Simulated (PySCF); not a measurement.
**EPR calculation, with input and output: GeH2ClO2F2**

System: GeH2ClO2F2, multiplicity 2.
Method: UKS B3LYP, def2-TZVP-core on Ge, pcH-1 on Cl F H O, non-relativistic, mean-field spin-orbit, GIAO (PySCF 2.14.0).

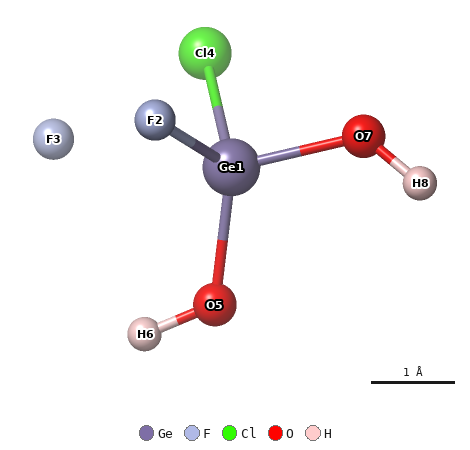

**Figure 1.** The structure as given in the input (ball-and-stick view, seen at a tilt; atoms are numbered from 1 in the order of the input). Sticks mark near contacts. Bond lengths as drawn: Cl–Ge 2.17 Å, F–Ge 1.72 Å, Ge–O 1.68 to 1.71 Å and H–O 0.94 Å.

The input
```
{"job": {"kind": "epr", "basis": "pcH-1"}, "charge": 0, "multiplicity": 2, "parts": [{"atoms": "0-5", "charge": 0, "multiplicity": 1}, {"atoms": "6-7", "charge": 0, "multiplicity": 2}]}
Ge     0.082065    -0.215849     0.269596
F     -0.678056    -1.394749     1.259697
F     -0.988767    -1.674477    -1.274688
Cl    -1.432860     0.518128    -1.101162
O      1.585438    -0.740893    -0.351518
H      1.643916    -1.538345    -0.847179
O      0.257118     1.192219     1.170098
H      1.035816     1.523412     1.585838
```

The first line tells a small driver script what to run in PySCF; the rest is the geometry in Å.

Command:
```bash
OMP_NUM_THREADS=1 python <driver script> task.json out
```

What the program printed
```
UKS, coarse grid
  cycle   1  E = -2888.25186672  |g| = 1.67e+00
  cycle   2  E = -2887.14285989  |g| = 2.23e+00
  cycle   3  E = -2888.49897241  |g| = 6.61e-01
  cycle   4  E = -2888.59088261  |g| = 4.74e-01
  cycle   5  E = -2888.66575125  |g| = 6.18e-02
  cycle   6  E = -2888.66694181  |g| = 4.13e-02
  cycle   7  E = -2888.66734021  |g| = 1.79e-02
  cycle   8  E = -2888.66745440  |g| = 7.33e-03
  cycle   9  E = -2888.66747437  |g| = 1.89e-03
  cycle  10  E = -2888.66747616  |g| = 6.32e-04
UKS, final grid
  cycle   1  E = -2888.66731401  |g| = 5.95e-04
  cycle   2  E = -2888.66731412  |g| = 8.05e-04
  cycle   3  E = -2888.66731440  |g| = 2.49e-04
  cycle   4  E = -2888.66731446  |g| = 1.59e-04
  cycle   5  E = -2888.66731454  |g| = 1.04e-04
  cycle   6  E = -2888.66731457  |g| = 4.94e-05
  cycle   7  E = -2888.66731457  |g| = 2.45e-05
E = -2888.66731457 Eh   <S^2> = 0.7536 (exact 0.7500)
g shifts (ppm)      1          2          3
  rmc          -412       -412       -412
  gc            -18        112        110
  oz_so        2203      14218      28031
  total        1774      13918      27730
hyperfine (MHz)  atom isotope    a_iso     a_fc   dipolar eigenvalues
    0  73Ge       1.50       1.52     -0.15      0.03      0.12
    1   19F      -6.72      -6.48     -4.94     -1.27      6.22
    2   19F     434.30     405.91  -1086.27  -1067.95   2154.22
    3  35Cl      57.97      55.54    -81.23    -80.17    161.40
    4   17O       0.52       0.51     -0.52      0.18      0.34
    5    1H       0.11       0.10     -2.98     -2.29      5.27
    6   17O       0.58       0.55     -1.16      0.32      0.84
    7    1H      -0.74      -0.75     -1.22     -0.79      2.01
```

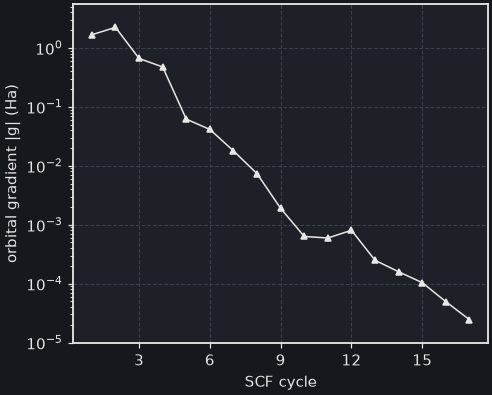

**Figure 2.** Convergence of the self-consistent field: orbital gradient |g| against the SCF cycle. All cycles printed in the log are drawn one after another.

Summary

| quantity | value |
| --- | --- |
| outcome | converged |
| total energy | −2888.667315 hartree |
| ⟨S²⟩ | 0.754 |
| isotropic g | 2.0168 |
| hardware | 1 CPU thread, shared host |
| wall time | 69 s |
| peak memory | 0.78 GiB |

Hardware: one thread of AMD EPYC 9R45. The machine was shared with other jobs.
